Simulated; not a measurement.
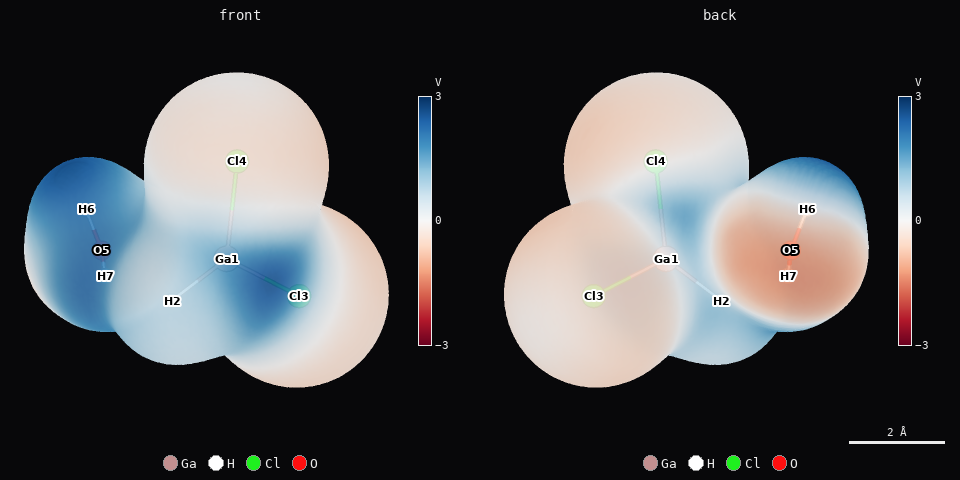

Cl$_{2}$GaH···H$_{2}$O. The molecular electrostatic potential painted on the density surface at 0.002 e/bohr³, seen from the front and from behind; red is negative and blue positive.

Not at a stationary point (largest force 0.8 eV/Å).

Level of theory: RKS PBE/def2-SVP.

```json
{"atom": "Ga", "x (Å)": "0.1041", "y (Å)": "0.2922", "z (Å)": "-0.1232"}
{"atom": "H", "x (Å)": "0.0705", "y (Å)": "0.1448", "z (Å)": "1.4397"}
{"atom": "Cl", "x (Å)": "1.9030", "y (Å)": "0.7353", "z (Å)": "-1.2148"}
{"atom": "Cl", "x (Å)": "-1.7342", "y (Å)": "0.2316", "z (Å)": "-1.2535"}
{"atom": "O", "x (Å)": "0.1218", "y (Å)": "-2.4768", "z (Å)": "0.9624"}
{"atom": "H", "x (Å)": "-0.7994", "y (Å)": "-2.7574", "z (Å)": "0.7943"}
{"atom": "H", "x (Å)": "0.0066", "y (Å)": "-1.7174", "z (Å)": "1.5926"}
```

Where is the surface potential most negative and most positive?

The most negative region (about −1.3 V, or −30 kcal/mol for a unit charge) lies over O5, the most positive (about +2.5 V, or +58 kcal/mol for a unit charge) over Ga1 and H6. O5 is a likely acceptor of a hydrogen bond.

Run time: the PBE/def2-SVP relaxation behind this (7 atoms in its input) took 36 s on 2 threads of Arm Neoverse N1, with a peak memory of 0.14 GiB. Launch command: `dft run input.yaml --threads 2 --pin off --max-ram 3072MiB --backend cpu --events-out ev --progress --plain --runs-dir out`. The host was shared with other jobs. The program was a development build.
